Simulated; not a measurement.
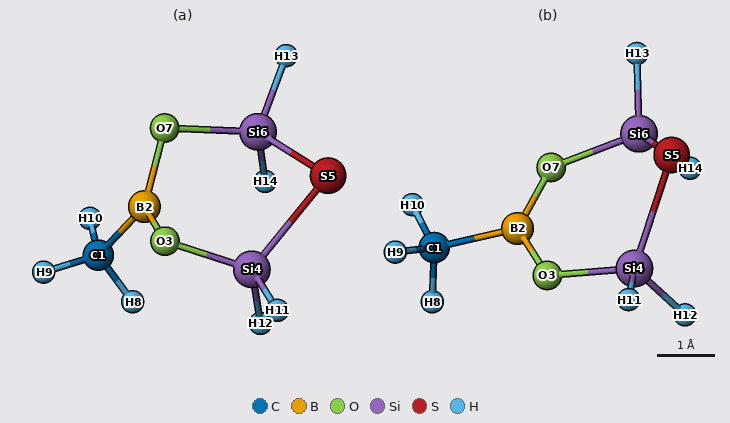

The structure of CH7BO2SSi2 before (left) and after (right) a relaxation, at one scale.

The picture is a ball-and-stick view, seen from a free direction.

The run prepares the start of a later molecular dynamics calculation, from a guessed geometry.

The calculation used an electronic-structure code, RKS r2SCAN-D4/STO-3G. (no spin polarisation; force threshold 0.02 eV/Å; at most 40 steps)

Q: Describe what moved and what it gained.

A: The energy falls by 157.7 kJ/mol in 11 geometry steps. The largest force component goes from 4 to 0.0083 eV/Å. The largest moves after the best rigid fit, 1.17 Å, are those of O7 and H8. Largest moves by element: H 1.17 Å, O 1.17 Å, S 0.69 Å, B 0.66 Å, C 0.54 Å, Si 0.31 Å. Some distances before and after: B2–O3 1.460 → 1.369 Å, O3–Si4 1.628 → 1.708 Å, C1–H10 1.168 → 1.097 Å, Si4–H12 1.525 → 1.456 Å. Among the angles between lasting bonds that change: B2–O7–Si6 104.4° → 126.5°, B2–O3–Si4 108.2° → 126.4°, O3–B2–O7 119.2° → 127.4°. Among other motions, torsion angles change about B2–O7 by about 85°, B2–O3 by about 85°, Si6–O7 by about 35°. Cost: 78 s on 1 thread of Intel(R) Xeon(R) Platinum 8488C (Sapphire Rapids), on a shared host, peak memory 0.23 GiB.

Limits of the set-up: STO-3G is a minimal basis, so the numbers are rough.
